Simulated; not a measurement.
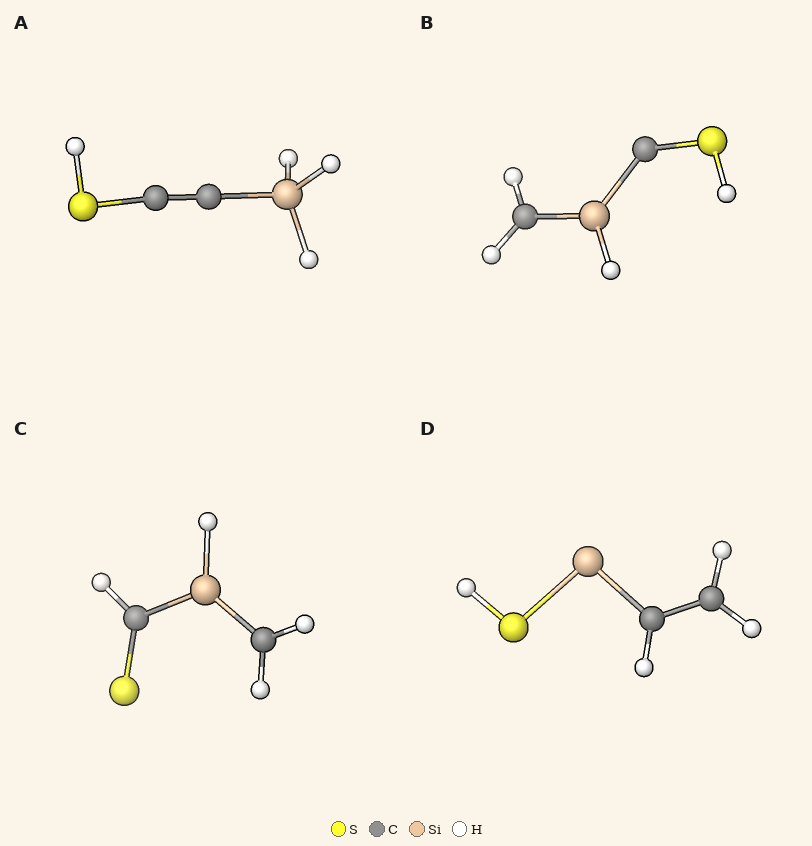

4 stationary structures of one formula. Geometries: PBE-D4/def2-SVP. Electronic energies: PBE-D4/def2-SVP, without zero-point energy. No frequency run is at hand to confirm each as a minimum. Each is one conformer, not always the lowest.

> Which is lowest in energy, and by how much?

D is lowest; A lies 1.218 eV above it, C lies 1.402 eV above it (Cs), B lies 3.129 eV above it.

Run times: 4 timed runs behind this (inputs of 8 atoms) needed 22 to 46 s of wall time each, on 2 threads of Arm Neoverse V2 or Intel Xeon Platinum 8488C. The hosts were shared, and the program was a development build.
